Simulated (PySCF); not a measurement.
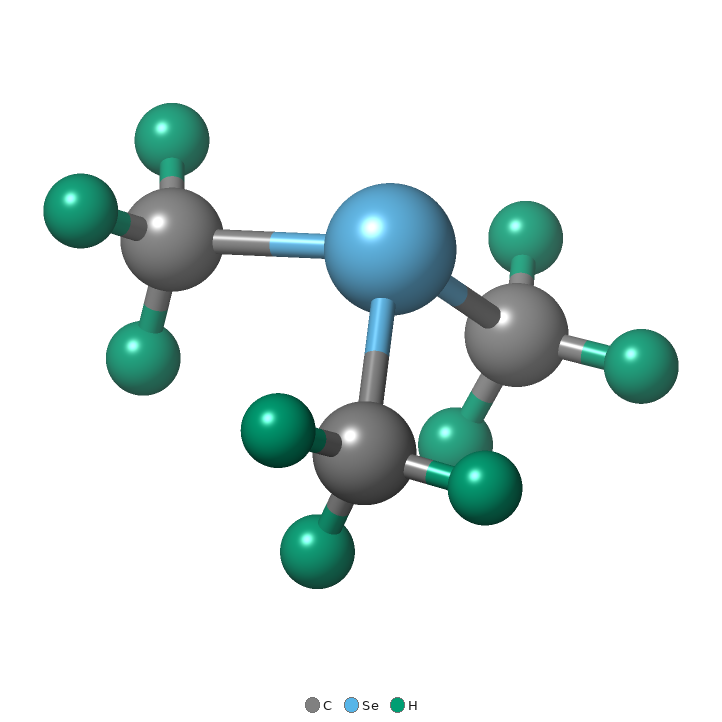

State: charge +1, singlet. Computed geometry: GFN2-xTB optimisation. No frequency run is at hand to confirm it as a minimum. Properties computed with ωB97X-D/def2-SVPD, gas phase (PySCF 2.14.0). Excitations: vertical, linear response.

What is the brightest of the 8 lowest singlets?

9.61 eV.

Estimate the mean static polarisability.

58.2 bohr³.

What is the HOMO energy (Kohn–Sham orbital)?

−15.88 eV.

Estimate the LUMO energy (Kohn–Sham orbital).

−3.25 eV.

The geometry is semi-empirical. Around Se such bond lengths and angles can be off by a tenth of an ångström or more and by several degrees, and values that hang on the shape move with them.

Timing: the TDDFT wB97X-D/def2-SVPD run behind this (13 atoms in its input) took 29 s of wall time on one thread (processor not recorded).
